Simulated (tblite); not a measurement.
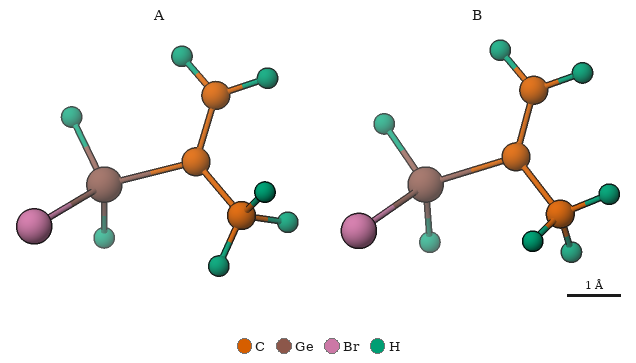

Two geometries of C₃H₇BrGe, drawn at one scale. One is the start of a relaxation, the other its converged end. The picture is a ball-and-stick view, seen at a tilt.

Level of theory: GFN2-xTB geometry optimisation, gas phase in tblite. 

Which one is relaxed?

Answer. Structure B is the relaxed one. The atom that moves furthest after the best rigid fit is an H atom (0.88 Å). Largest moves by element: H 0.88 Å, Br 0.25 Å, C 0.19 Å, Ge 0.16 Å. Some distances before and after: C–Ge 1.917 → 1.970 Å, Ge–H 1.568 → 1.517 Å, C–H 1.130 → 1.092 Å, Br–Ge 2.320 → 2.285 Å. Bond angles that change, for instance: C–C–H 117.2° → 110.0°, C–Ge–H 107.4° → 113.3°, H–C–H 103.4° → 109.0°. Among other motions, groups turn about C–C by about 50°. After 105 geometry steps the energy has fallen by 0.270 eV. The run took 0.45 s on 1 thread of Arm Neoverse V2, with other jobs on the host.
